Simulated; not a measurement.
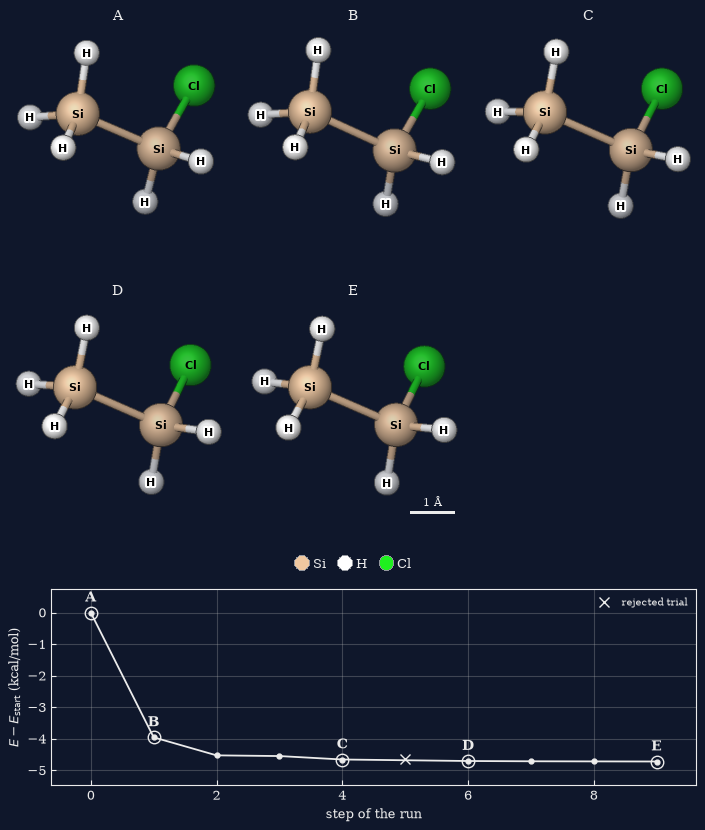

Frames of a relaxation of Si₂H₅Cl, marked on the history of the run. The picture is a ball-and-stick view, seen at a tilt.

The run prepares the start of a later molecular dynamics calculation, from a guessed geometry.

All numbers below come from RKS B3LYP-D4/cc-pVDZ.

Input file:
```yaml
crystal:
  periodic: [false, false, false]
  atoms:
    - { symbol: Si, position_ang: [0.0, 0.0, 0.0] }
    - { symbol: Si, position_ang: [0.0, 0.0, 2.22] }
    - { symbol: H, position_ang: [-1.3148, -0.4067, 2.7074] }
    - { symbol: H, position_ang: [1.0096, -0.9353, 2.7074] }
    - { symbol: H, position_ang: [0.3052, 1.342, 2.7074] }
    - { symbol: H, position_ang: [1.3768, 0.0, -0.4862] }
    - { symbol: Cl, position_ang: [-1.0032, 1.7381, -0.7093] }
    - { symbol: H, position_ang: [-0.6877, -1.1914, -0.4862] }
basis:
  gaussian: { orbitals: cc-pVDZ }
hamiltonian:
  xc: b3lyp
  dispersion: d4
relax:
  f_tol: 0.02
  max_steps: 40
output:
  orbitals: {}
```

Launched with:
```bash
dft run input.yaml --threads 1 --pin off --max-ram 2048MiB --backend cpu --events-out ev --progress --plain --runs-dir out
```

> What happens along the run?

The energy falls by 4.72 kcal/mol in 8 accepted moves (9 points after the start). The largest force component goes from 1.1 to 0.001 eV/Å. The line search rejected the trial step at point 5 of the run, counted from 0. The forces were under the threshold at step 4 (counted from 0), but the run went on from there. H4 moves most after the best rigid fit: 0.26 Å. Largest moves by element: H 0.26 Å, Cl 0.24 Å, Si 0.08 Å. Some distances before and after: Si1–Si2 2.220 → 2.355 Å, Si2–H4 1.460 → 1.498 Å, Si1–H6 1.460 → 1.494 Å, Si1–Cl7 2.128 → 2.112 Å. Among the angles between lasting bonds that change: Si2–Si1–H6 109.5° → 112.4°, H6–Si1–Cl7 109.5° → 107.3°. From step 0 to 1: H6 moves most (0.16 Å), energy −3.95 kcal/mol. From step 1 to 4: H and Cl atoms move most (0.11 Å), energy −0.70 kcal/mol. From step 4 to 6: H and Cl atoms move most (0.07 Å), energy −0.05 kcal/mol. From step 6 to 9: H and Cl atoms move most (0.06 Å), energy −0.02 kcal/mol.

Run time: the B3LYP-D4/cc-pVDZ relaxation behind this (8 atoms in its input) needed 33 s of wall time on one thread of Arm Neoverse V1, with a peak memory of 0.16 GiB. The host was shared, and the program was a development build.
